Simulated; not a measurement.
**C2H8FGeO (doublet): density, localisation and related maps**

The calculation's input:

```
crystal:
  periodic: [false, false, false]
  atoms:
    - { symbol: Ge, position_ang: [0.0, 0.0, 0.0] }
    - { symbol: H, position_ang: [0.0, 0.0, 1.8] }
    - { symbol: O, position_ang: [1.6691, 0.0, -0.5894] }
    - { symbol: H, position_ang: [1.9855, -0.9521, -0.7061] }
    - { symbol: C, position_ang: [-0.9232, 1.5994, -0.6527] }
    - { symbol: H, position_ang: [-1.9758, 1.3458, -0.8971] }
    - { symbol: H, position_ang: [-0.9048, 2.384, 0.1322] }
    - { symbol: H, position_ang: [-0.4128, 1.976, -1.5636] }
    - { symbol: C, position_ang: [-0.9232, -1.5994, -0.6527] }
    - { symbol: H, position_ang: [-1.4228, -2.1111, 0.1962] }
    - { symbol: H, position_ang: [-1.6833, -1.3066, -1.4068] }
    - { symbol: H, position_ang: [-0.1873, -2.288, -1.1178] }
    - { symbol: F, position_ang: [0.0, 0.0, 3.02] }
magnetization:
  spin_polarized: true
  initial_magnetization: 1
basis:
  gaussian: { orbitals: def2-SVP }
hamiltonian:
  xc: pbe
relax:
  f_tol: 0.15
  max_steps: 25
  restrain:
    - { distance: [1, 12], at: 2.12, k: 30.0 }
    - { distance: [0, 1], at: 1.55, k: 30.0 }
output:
  orbitals: {}
```

Launched as:

```sh
dft run input.yaml --threads 4 --pin off --max-ram 5120MiB --backend cpu --events-out ev --progress --plain --runs-dir out
```

The fields are those of the run's last geometry, not of the input's.

Not at a stationary point (largest force 1.2 eV/Å).

Level of theory: UKS PBE/def2-SVP.

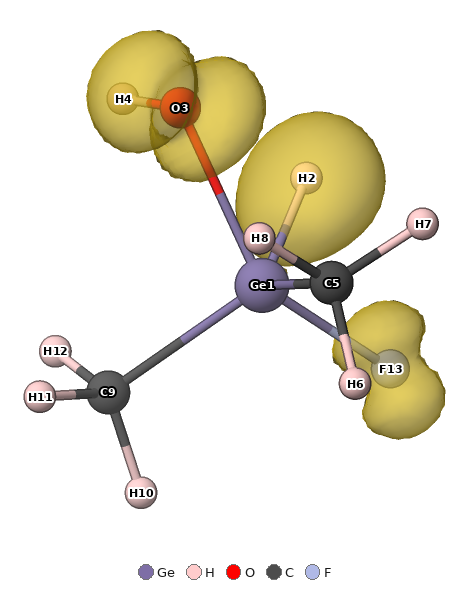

Figure 1. Isosurfaces of the spin density at +0.05 (yellow) and −0.05 e/Å³ (cyan), seen at an oblique angle.

**Which atoms carry the spin?**

The unpaired spin (1 electron) lies mostly on O3 (about 0.5), H2 (about 0.3), F13 (about 0.1) and Ge1 (about 0.1), in electrons by Hirshfeld's partition. Only one sign reaches the isovalue.

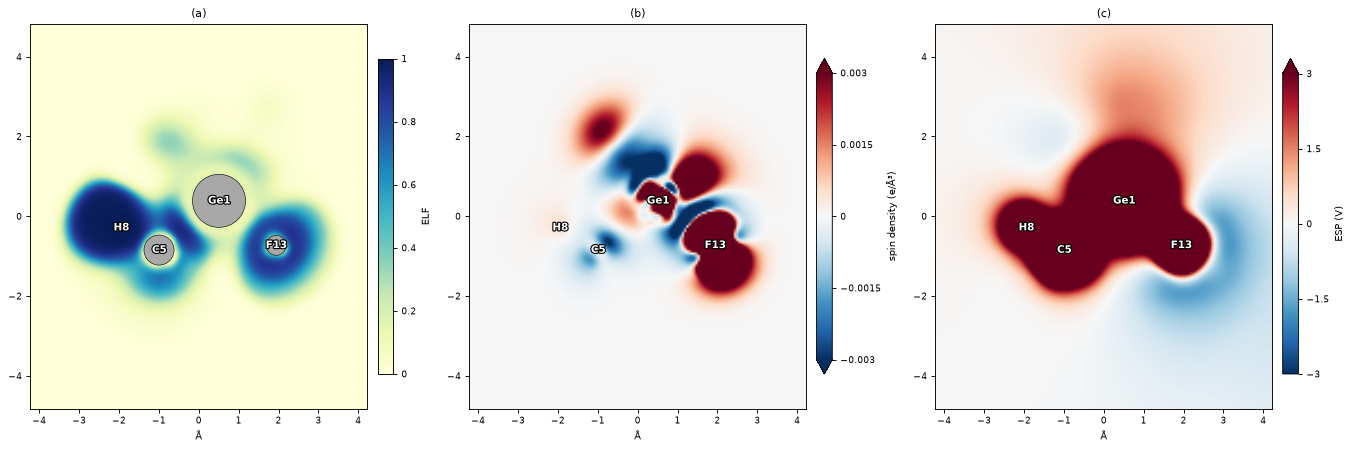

Figure 2. (a) electron localisation function; (b) spin density; (c) electrostatic potential on the plane of atoms C5, Ge1 and F13. Grey discs cover the atomic cores in the ELF map.

**What does the map show?**

The plane passes through Ge, C, H and F nuclei.
Ge–F (1.82 Å): the ELF peaks at about 0.80 in the valence shell of F, 0.5 Å from its nucleus, and is about 0.25 at the midpoint.
C–Ge (1.95 Å): the ELF peaks at about 0.90 in the valence shell of C, 0.7 Å from its nucleus, and is about 0.70 at the midpoint.
C–H (1.11 Å): the ELF climbs to about 1 towards the hydrogen, as it does in any bond to H (an ordinary covalent bond to hydrogen).
The ELF also peaks beside F13, away from the bonds: non-bonding electrons, paired or unpaired.

In this plane, outside the dense part of the molecule, the potential is most negative (−1.7 V) near F13.

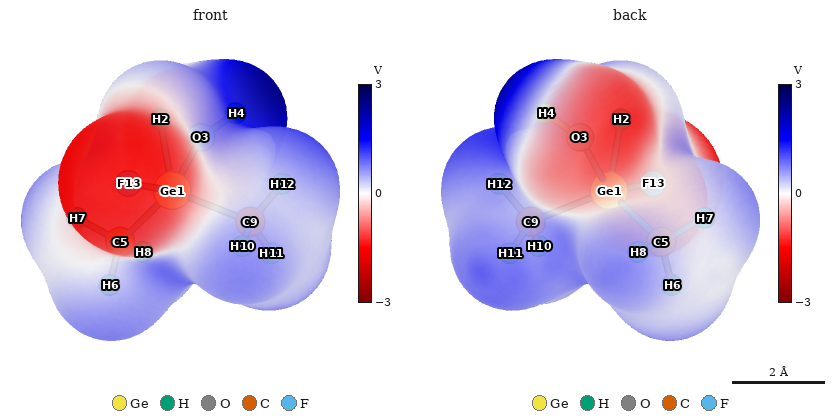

Figure 3. The molecular electrostatic potential painted on the density surface at 0.002 e/bohr³, seen from the front and from behind; red is negative and blue positive.

**Which sites attract a positive test charge, and which a negative one?**

A positive charge is drawn to the negative regions and a negative charge to the positive ones. The most negative region (about −1.5 V, or −35 kcal/mol for a unit charge) lies over F13, the most positive (about +2.4 V, or +55 kcal/mol for a unit charge) over H4.

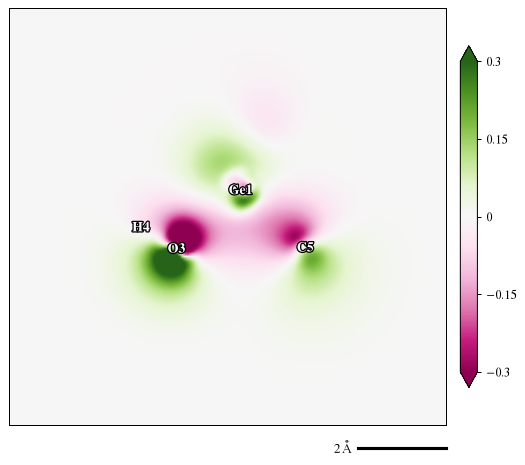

Figure 4. The HOMO (β) on the plane of atoms O3, Ge1 and C5 (values in Å⁻³ᐟ²; the overall sign is arbitrary).

**What is the character of this orbital?**

Its weight (Hirshfeld) is mainly on O3 (about 35 %), C9 (about 20 %), F13 (about 15 %) and Ge1 (about 10 %). Its energy is −6.93 eV.

Timing: the PBE/def2-SVP relaxation behind this (13 atoms in its input) took 29 s on 4 threads of AMD EPYC 9R45 (Zen 5), with a peak memory of 0.24 GiB. The host was shared, so the time is rough. The program was a development build.
